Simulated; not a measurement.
# Hf(0001) / 4.5 Å / 1 layer Zr(0001) / 5.5 Å / Hf(0001): current against voltage

Wanted: I(V), the biased transmission and the potential profile of Hf(0001) / 4.5 Å / 1 layer Zr(0001) / 5.5 Å / Hf(0001).

Calculated with an electronic-structure code; plane-wave DFT, PBE, PAW files; density and current solved under bias between two reservoirs (Landauer), atoms on ideal sites; PAW set soft_1.

**1. Set-up**

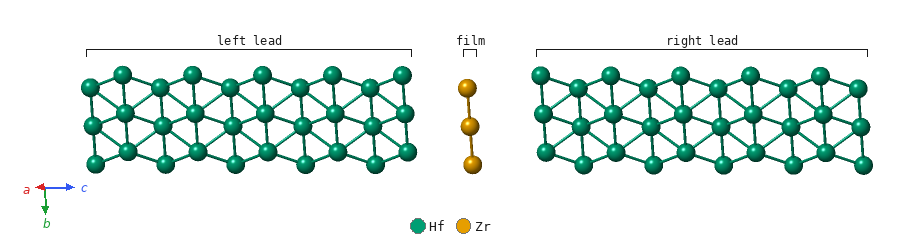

Start, viewed from the side, with the c axis across the page; hafnium teal, zirconium orange. 1×3×1 cells are drawn.

The cell holds 21 atoms: 20 Hf and 1 Zr. Its edges and angles: a = 3.197 Å, b = 3.197 Å, c = 69.520 Å, α = 90.0°, β = 90.0°, γ = 120.0°. It derives from Hf and Zr. Regions: left lead, 10 atoms (10 Hf); right lead, 10 atoms (10 Hf); film, 1 atom (1 Zr). Vacuum lies along c.

**2. With a voltage probe of 25 meV**

The density is solved on a 7×7 mesh with one point along the slab's normal, since vacuum closes the cell; the transmission takes a finer 14×14 mesh, because tunnelling weighs small parts of the zone. The current is taken at 300 K, and the energy step of 0.036 eV resolves that Fermi function; the density is filled with the wider smearing of 0.1 eV, which the coarser mesh needs. The outer part of each lead acts as a reservoir. The middle film gets a voltage probe: a level width of 0.025 eV and a Fermi level of its own, at which no net current enters it.

The input, input.yaml:

```yaml
crystal:
  lattice:
    - [3.1967, 0.0, 0.0]
    - [-1.59835, 2.7684234083, 0.0]
    - [0.0, 0.0, 69.5202]
  atoms:
    - { symbol: Hf, position: [0.3333333333, 0.6666666667, 0.1006901591] }
    - { symbol: Hf, position: [0.6666666667, 0.3333333333, 0.1370666367] }
    - { symbol: Hf, position: [0.3333333333, 0.6666666667, 0.1734431144] }
    - { symbol: Hf, position: [0.6666666667, 0.3333333333, 0.209819592] }
    - { symbol: Hf, position: [0.3333333333, 0.6666666667, 0.2461960696] }
    - { symbol: Hf, position: [0.6666666667, 0.3333333333, 0.2825725473] }
    - { symbol: Hf, position: [0.3333333333, 0.6666666667, 0.3189490249] }
    - { symbol: Hf, position: [0.6666666667, 0.3333333333, 0.3553255025] }
    - { symbol: Hf, position: [0.3333333333, 0.6666666667, 0.3917019801] }
    - { symbol: Hf, position: [0.6666666667, 0.3333333333, 0.4280784578] }
    - { symbol: Zr, position: [0.3333333333, 0.6666666667, 0.4928078458] }
    - { symbol: Hf, position: [0.6666666667, 0.3333333333, 0.5719215422] }
    - { symbol: Hf, position: [0.3333333333, 0.6666666667, 0.6082980199] }
    - { symbol: Hf, position: [0.6666666667, 0.3333333333, 0.6446744975] }
    - { symbol: Hf, position: [0.3333333333, 0.6666666667, 0.6810509751] }
    - { symbol: Hf, position: [0.6666666667, 0.3333333333, 0.7174274527] }
    - { symbol: Hf, position: [0.3333333333, 0.6666666667, 0.7538039304] }
    - { symbol: Hf, position: [0.6666666667, 0.3333333333, 0.790180408] }
    - { symbol: Hf, position: [0.3333333333, 0.6666666667, 0.8265568856] }
    - { symbol: Hf, position: [0.6666666667, 0.3333333333, 0.8629333633] }
    - { symbol: Hf, position: [0.3333333333, 0.6666666667, 0.8993098409] }
kpoints:
  mp_grid: { grid: [7, 7, 1] }
hamiltonian:
  xc: pbe
  pseudopotentials: { kind: paw, paw: { folder: soft_1 } }
scf:
  occupations: { method: fermi_dirac, width: 0.1 }
  max_iter: 80
output:
  current_voltage:
    leads: [[4, 6], [15, 17]]
    bias: [0.5]
    kmesh: [14, 14]
    de: 0.036
    electrode_ends: [9, 11]
    voltage_probe: { sites: [10, 10], broadening: 0.025 }
  write_potential: true
  write_density: true
  volumetric_format: npy
```

Launch:

```bash
$ dft run input.yaml --threads 4 --pin off --max-ram 15360MiB --backend cpu --events-out ev --progress --plain --runs-dir out
```

Numbers of over 12 decimals in the logs are rounded to 6 here.

Output:

```text
Engine: dft, aarch64-unknown-linux-gnu
Pseudopotentials: kind: paw
Pseudopotential: Hf, paw, valence charge 26, recommended cutoff 420 eV (normal), soft_1/Hf.paw
Pseudopotential: Zr, paw, valence charge 12, recommended cutoff 420 eV (normal), soft_1/Zr.paw
Functional definition: PBE
  parameter kappa = 0.804
  parameter beta = 0.066725
  exchange = pbe_x(kappa = kappa, mu = beta*pi^2/3)
  correlation = pbe_c(beta = beta)
Crystal: 21 atoms, lattice volume = 615.241 Å³
Basis set: ecut = 420 eV, 12149 PW (Γ)
Bands: 320, of which v1, the nominal top of the filled ones, is band 266 counted from 1 (265 counted from 0)
Symmetry: 6 space group operations
Space group: P3m1 (ITA 156), of the structure as read, at distance tolerance 8.5e-5 Å
k-points: 8 of 49 (time reversal used)
Non-local potential: Hf, projectors of the file, l = 0: 3, l = 1: 2, l = 2: 2, l = 3: 3
Non-local potential: Zr, projectors of the file, l = 0: 3, l = 1: 2, l = 2: 2, l = 3: 1
PAW form: soft (Blöchl's): semilocal exchange-correlation on the pseudo side does not see the compensation charge
PAW one-centre angular grid: Hf, 590 points (default); XC on 64 Gauss nodes
PAW one-centre angular grid: Zr, 590 points (default); XC on 64 Gauss nodes
Initial wavefunctions: pseudopotential atomic-orbital guess
Functional: x = pbe(κ = 0.804, μ = 0.219515), c = pbe(β = 0.066725)
SCF iter   1: F=—  HF=-318629.811509 eV  |F-HF|=—  |Δ(HF+E_count)|=         —  Δρ=3.97e-2  dr2=5.51e2  ethr=3.10e-3  ⟨swp⟩=6.9  Hψ=8176  notcnv=0  defer=46
preconditioner: auto → LDOS  [metal: Δε(μ)=0.002 eV  Ē_g=16.514 eV  σ=0.100 eV  W_gap=0.00  n_scr=244 (ndim 8)  ℏωp=33.1 eV  f_vac=0.202  D(μ)=32.59/eV (n_scr^D=350)  β→1.0]
SCF iter   2: F=—  HF=-318624.695220 eV  |F-HF|=—  |Δ(HF+E_count)|=    5.12e0  Δρ=2.45e-2  dr2=1.45e2  ethr=3.10e-3  ⟨swp⟩=3.6  Hψ=5502  notcnv=0  defer=70
SCF iter   3: F=—  HF=-318623.320242 eV  |F-HF|=—  |Δ(HF+E_count)|=    1.37e0  Δρ=1.02e-2  dr2=1.33e1  ethr=3.10e-3  ⟨swp⟩=3.2  Hψ=5644  notcnv=0  defer=63
SCF iter   4: F=—  HF=-318622.877281 eV  |F-HF|=—  |Δ(HF+E_count)|=   4.43e-1  Δρ=4.19e-3  dr2=6.50e-1  ethr=2.50e-3  ⟨swp⟩=2.5  Hψ=3898  notcnv=0  defer=58
SCF iter   5: F=—  HF=-318622.854444 eV  |F-HF|=—  |Δ(HF+E_count)|=   2.28e-2  Δρ=1.57e-3  dr2=8.30e-2  ethr=1.22e-4  ⟨swp⟩=2.4  Hψ=4226  notcnv=0  defer=58
SCF iter   6: F=—  HF=-318622.844714 eV  |F-HF|=—  |Δ(HF+E_count)|=   9.73e-3  Δρ=5.84e-4  dr2=1.53e-2  ethr=1.56e-5  ⟨swp⟩=2.1  Hψ=3760  notcnv=0  defer=58
SCF iter   7: F=—  HF=-318622.844625 eV  |F-HF|=—  |Δ(HF+E_count)|=   8.92e-5  Δρ=2.16e-4  dr2=1.09e-3  ethr=2.87e-6  ⟨swp⟩=2.0  Hψ=3290  notcnv=0  defer=58
SCF iter   8: F=—  HF=-318622.844787 eV  |F-HF|=—  |Δ(HF+E_count)|=   1.62e-4  Δρ=1.06e-4  dr2=2.55e-4  ethr=2.05e-7  ⟨swp⟩=2.2  Hψ=4547  notcnv=0  defer=58
SCF iter   9: F=—  HF=-318622.844786 eV  |F-HF|=—  |Δ(HF+E_count)|=   1.64e-6  Δρ=3.97e-5  dr2=2.06e-4  ethr=4.79e-8  ⟨swp⟩=2.4  Hψ=4757  notcnv=0  defer=58
SCF iter  10: F=—  HF=-318622.844808 eV  |F-HF|=—  |Δ(HF+E_count)|=   2.20e-5  Δρ=1.91e-5  dr2=1.59e-5  ethr=3.88e-8  ⟨swp⟩=1.8  Hψ=2822  notcnv=0  defer=58
SCF iter  11: F=—  HF=-318622.844416 eV  |F-HF|=—  |Δ(HF+E_count)|=   3.91e-4  Δρ=9.77e-6  dr2=3.83e-6  ethr=3.00e-9  ⟨swp⟩=3.6  Hψ=4940  notcnv=0  defer=58
SCF iter  12: F=—  HF=-318622.844417 eV  |F-HF|=—  |Δ(HF+E_count)|=   3.74e-7  Δρ=5.90e-6  dr2=3.21e-6  ethr=7.20e-10  ⟨swp⟩=2.6  Hψ=5466  notcnv=0  defer=58
SCF iter  13: F=—  HF=-318622.844417 eV  |F-HF|=—  |Δ(HF+E_count)|=   3.96e-8  Δρ=1.95e-6  dr2=2.92e-7  ethr=6.03e-10  ⟨swp⟩=1.8  Hψ=2907  notcnv=0  defer=58
SCF iter  14: F=-318622.844417 eV  HF=-318622.844417 eV  |F-HF|=1.13e-8  |Δ(HF+E_count)|=   2.38e-8  Δρ=8.82e-7  dr2=9.64e-9  ethr=1.88e-11  ⟨swp⟩=24.4  Hψ=15444  notcnv=0
SCF 1 converged in 14 iterations: F = -318622.844417 eV  dr2 = 9.64e-9
  greatest PAW one-centre occupation: 0.999 electrons in one spin orbital (limit 2), on the Hf atom at site 20 (counted from 0), in its partial waves of l = 0
bias +0 V, iteration  1: dr2 1.85e-1 eV, mean Fermi level 12.8047 eV
bias +0 V, iteration  2: dr2 5.91e-3 eV, mean Fermi level 12.8042 eV
bias +0 V, iteration  3: dr2 1.58e-3 eV, mean Fermi level 12.8046 eV
bias +0 V, iteration  4: dr2 7.58e-5 eV, mean Fermi level 12.8054 eV
bias +0 V, iteration  5: dr2 9.56e-6 eV, mean Fermi level 12.8054 eV
bias +0 V, iteration  6: dr2 1.12e-6 eV, mean Fermi level 12.8055 eV
bias +0 V, iteration  7: dr2 2.91e-7 eV, mean Fermi level 12.8056 eV
bias +0 V, iteration  8: dr2 4.59e-8 eV, mean Fermi level 12.8056 eV
transmission: 106 of 1008 steps passed
transmission: 206 of 1008 steps passed
[...]
transmission: 1008 of 1008 steps passed
bias +0.5 V, iteration  1: dr2 4.78e2 eV, mean Fermi level 12.7701 eV
bias +0.5 V, iteration  2: dr2 3.54e1 eV, mean Fermi level 12.7930 eV
bias +0.5 V, iteration  3: dr2 5.81e0 eV, mean Fermi level 12.8001 eV
bias +0.5 V, iteration  4: dr2 1.25e-1 eV, mean Fermi level 12.8004 eV
bias +0.5 V, iteration  5: dr2 2.19e-3 eV, mean Fermi level 12.8006 eV
bias +0.5 V, iteration  6: dr2 1.64e-3 eV, mean Fermi level 12.8007 eV
bias +0.5 V, iteration  7: dr2 4.36e-4 eV, mean Fermi level 12.8009 eV
bias +0.5 V, iteration  8: dr2 9.81e-5 eV, mean Fermi level 12.8010 eV
bias +0.5 V, iteration  9: dr2 3.05e-6 eV, mean Fermi level 12.8010 eV
bias +0.5 V, iteration 10: dr2 6.01e-7 eV, mean Fermi level 12.8010 eV
bias +0.5 V, iteration 11: dr2 1.31e-7 eV, mean Fermi level 12.8010 eV
bias +0.5 V, iteration 12: dr2 9.08e-9 eV, mean Fermi level 12.8010 eV
transmission: 106 of 1008 steps passed
transmission: 206 of 1008 steps passed
[...]
transmission: 1008 of 1008 steps passed
bias +0.5 V, iteration  1: dr2 7.41e0 eV, mean Fermi level 12.8179 eV
bias +0.5 V, iteration  2: dr2 1.12e0 eV, mean Fermi level 12.8160 eV
bias +0.5 V, iteration  3: dr2 2.92e-2 eV, mean Fermi level 12.8134 eV
bias +0.5 V, iteration  4: dr2 2.37e-3 eV, mean Fermi level 12.8130 eV
bias +0.5 V, iteration  5: dr2 1.35e-4 eV, mean Fermi level 12.8131 eV
bias +0.5 V, iteration  6: dr2 2.82e-5 eV, mean Fermi level 12.8130 eV
bias +0.5 V, iteration  7: dr2 9.69e-6 eV, mean Fermi level 12.8130 eV
bias +0.5 V, iteration  8: dr2 1.24e-6 eV, mean Fermi level 12.8130 eV
bias +0.5 V, iteration  9: dr2 3.06e-7 eV, mean Fermi level 12.8130 eV
bias +0.5 V, iteration 10: dr2 2.05e-8 eV, mean Fermi level 12.8130 eV
transmission: 106 of 1008 steps passed
transmission: 206 of 1008 steps passed
[...]
transmission: 1008 of 1008 steps passed
bias +0.5 V, iteration  1: dr2 2.27e0 eV, mean Fermi level 12.8037 eV
bias +0.5 V, iteration  2: dr2 2.85e-1 eV, mean Fermi level 12.8051 eV
bias +0.5 V, iteration  3: dr2 2.14e-2 eV, mean Fermi level 12.8063 eV
bias +0.5 V, iteration  4: dr2 1.31e-3 eV, mean Fermi level 12.8067 eV
bias +0.5 V, iteration  5: dr2 4.37e-5 eV, mean Fermi level 12.8067 eV
bias +0.5 V, iteration  6: dr2 6.54e-6 eV, mean Fermi level 12.8067 eV
bias +0.5 V, iteration  7: dr2 3.59e-6 eV, mean Fermi level 12.8068 eV
bias +0.5 V, iteration  8: dr2 6.35e-7 eV, mean Fermi level 12.8068 eV
bias +0.5 V, iteration  9: dr2 1.63e-7 eV, mean Fermi level 12.8068 eV
bias +0.5 V, iteration 10: dr2 1.91e-8 eV, mean Fermi level 12.8068 eV
transmission: 106 of 1008 steps passed
transmission: 206 of 1008 steps passed
[...]
transmission: 1008 of 1008 steps passed
bias +0.5 V, iteration  1: dr2 2.83e-2 eV, mean Fermi level 12.8057 eV
bias +0.5 V, iteration  2: dr2 4.04e-3 eV, mean Fermi level 12.8059 eV
bias +0.5 V, iteration  3: dr2 4.51e-4 eV, mean Fermi level 12.8060 eV
bias +0.5 V, iteration  4: dr2 2.60e-5 eV, mean Fermi level 12.8060 eV
bias +0.5 V, iteration  5: dr2 9.26e-7 eV, mean Fermi level 12.8060 eV
bias +0.5 V, iteration  6: dr2 8.48e-8 eV, mean Fermi level 12.8061 eV
transmission: 106 of 1008 steps passed
transmission: 206 of 1008 steps passed
[...]
transmission: 1008 of 1008 steps passed
WARN: The output density's exchange-correlation potential varies sharply where the density is thin. Do not read a vacuum level from v_tot or v_xc, or from such a field of the output density. On a cell that repeats whose density bears no net charge and no dipole along the vacuum's axis use v_es (v_loc + v_h of the components); under efield.dipole_correction with no amplitude use v_es + v_field, which holds any externa [...]
SCF converged after 14 iterations
Free energy (F): -318622.844417 eV
Harris-Foulkes:  -318622.844417 eV  (|F-HF|=1.13e-8)
Internal energy: -318622.050287 eV  (E = F + TS)
E sigma→0 (E₀):  -318622.447352 eV
Entropy (-TS):   -0.794130 eV (-37.816 meV/atom)
Fermi energy:    12.810939 eV
--- Per-component energies (eV) ---
  E_band       = -3091.077231
  E_kinetic    = 8479.328510
  E_local      = -808606.923090  (includes V_loc(G=0)·N_el)
  E_nonlocal   = 1231.131876
  E_hartree    = 401159.439099
  E_xc         = -5477.638615
  E_vxc        = -5267.005620  (∫ρ·V_xc dr)
  E_paw        = -156888.502626  (= ΣΔE_a)
  E_vpaw       = -1246.475883  (= ΣTr[D̂ρ^β])
  E_aug_tail   = 0.001639  (compensation charges beyond the density's cutoff)
  E_ewald      = 241481.112920
  E_smearing   = -0.794130  (= −TS)
  E_closure    = -0.000000  (closes the sum)
  Σ components = -318622.844417   (vs F -318622.844417, Δ=0.00e0)
--- Band table (eV; the first three rows and the last of 8) ---
  k-point 0: bands = [... 262 lower, 13.7473, 13.7852, 13.7852, 13.7880, 13.7880, 13.7944, 13.7944, 13.7968, ... 50 higher]
  k-point 1: bands = [... 262 lower, 13.0698, 13.1559, 13.1653, 13.2470, 13.2489, 13.3611, 13.3704, 13.4144, ... 50 higher]
  k-point 2: bands = [... 262 lower, 12.2971, 12.4165, 12.6001, 12.7129, 12.7132, 12.8573, 13.0300, 13.1916, ... 50 higher]
  k-point 7: bands = [... 262 lower, 12.4403, 12.4670, 12.4730, 12.5046, 12.5349, 12.5900, 12.6581, 12.6783, ... 50 higher]
--- Current–voltage curve ---
  leads      : [4, 6] from 7.00 to 29.76 and [15, 17] from 39.76 to 62.52 Å, reservoirs outside 21.48 and 48.04
  electrodes : end at 29.76 and 39.76 Å
  density    : 390 bands, filled at a thermal energy of 1.000e-1 eV; current at 300 K
  bias (V)   current (A)   every other point   every other energy   edges, levels   drop (V)   electrons moved   misfit (meV)   iterations
        +0      0.0000e0            0.0000e0             0.0000e0        0.0000e0     +0.000            0.00e0           64.4   8
      +0.5     8.1928e-7           1.1709e-6            8.2693e-7       2.5567e-7     +0.458           2.33e-3           87.8   38
  At 0 V the conductance is 2.1541e-6 S, 2.4340e13 S/m².
```

The job ended after 28 min (4 threads of Arm Neoverse V1, shared host; peak memory 5.3 GiB).

In the SCF lines HF is the Harris–Foulkes energy and dr2 the Hartree energy of the density residual, in eV; the loop may stop once dr2 is under the threshold and the program's other checks hold. Hψ counts applications of the Hamiltonian.

This step gave:

| Property | Result |
| --- | --- |
| free energy | -318622.8444 eV |
| energy at zero smearing | -318622.4474 eV |
| Fermi energy | 12.81 eV |
| conductance at 0 V | 2.43e13 S/m² |
| conductance at 0 V per cell | 0.02780 G₀ |
| current at 0.5 V | 8.19e-7 A |
| voltage drop at 0.5 V | 0.4577 V |
| cell area | 8.850 Å² |
| I/V at the lowest positive bias, per cell | 0.02115 G₀ |

Cell area 8.850 Å². Current through one cell, I against bias:

```tsv
bias (V)	current through one cell, I (μA)
0.000	0
0.500	0.819
```

Curves for up to five of the biases; the window between the two Fermi levels is ±V/2. Transmission per spin, zone mean against energy, zero at the mean Fermi level; read off at these points:

```tsv
energy (eV)	0 V	0.5 V
-0.540	-	0.0386
-0.468	-	0.0112
-0.396	-	0.00897
-0.360	-	0.0111
-0.288	0.00757	0.00106
-0.216	0.00633	1.8e-4
-0.144	0.0126	9.3e-5
-0.108	0.0129	0.00733
-0.036	0.0183	0.00658
0.000	0.0218	0.00659
0.036	0.0239	0.00943
0.108	0.0154	0.00952
0.144	0.0132	0.00730
0.216	0.0201	0.00610
0.288	0.0243	0.00274
0.360	-	0.00231
0.396	-	0.00297
0.468	-	0.00773
0.540	-	0.0158
```

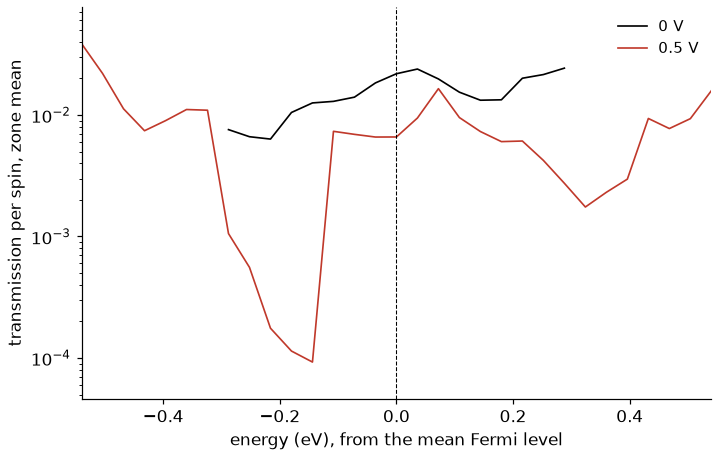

Transmission per spin, zone mean, plotted against energy.

Open channels of the leads at 0 V, zone mean against energy, zero at the Fermi level:

```tsv
energy (eV)	channels left	channels right
-0.288	0.429	0.429
-0.252	0.429	0.429
-0.216	0.429	0.429
-0.180	0.735	0.735
-0.144	0.704	0.704
-0.108	0.673	0.673
-0.072	0.673	0.673
-0.036	0.643	0.643
0.000	0.653	0.653
0.036	0.592	0.592
0.072	0.653	0.653
0.108	0.622	0.622
0.144	0.745	0.745
0.180	0.740	0.740
0.216	1.02	1.02
0.252	1.02	1.02
0.288	0.990	0.990
```

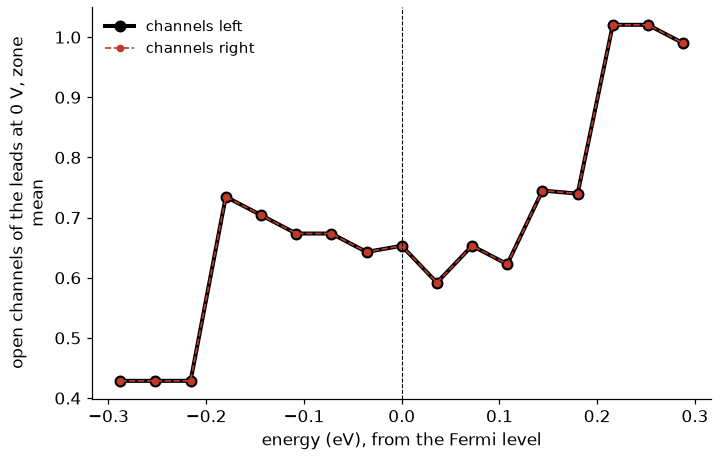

Open channels of the leads at 0 V, zone mean, plotted against energy.

The Hartree potential energy less that at 0 V, planar mean, 0.5 V by z:

```tsv
z (Å)	Hartree potential energy less that at 0 V, planar mean, 0.5 V (eV)
0	-0.00441
5	0.251
10	0.250
15	0.246
20	0.234
25	0.224
30	0.174
35	0.106
40	-0.190
45	-0.224
50	-0.231
55	-0.247
60	-0.251
65	-0.240
```

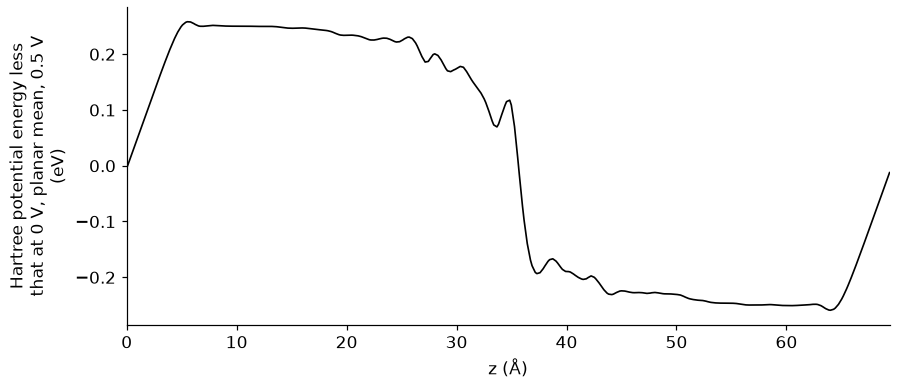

Hartree potential energy less that at 0 V, planar mean, 0.5 V against z.

The biased cycles converged, and the potential of a lead differs from one period to the next by at most 88 meV, more than the few hundredths of an eV wanted.

By hand: at 0.5 V the transmission averages 0.00636 per spin between −V/2 and V/2, so I ≈ G0 T V = 7.748×10⁻⁵ S × 0.00636 × 0.5 V = 2.5e-7 A, against 8.2e-7 A from the program's sum. The listed transmission is the coherent part alone; the rest of the current passes by way of the voltage probe.

(Part 1 of 2 ends here.)

[Logs are printed without paths, hosts, clocks, repeated set-up lines and the standing remarks that a program may print on its own settings, such as how far it seeks lower states.]

[Hosts, paths, dates, database ids (printed as entryN), source tags and the programs' standing remarks are cut or masked in the printed files.]
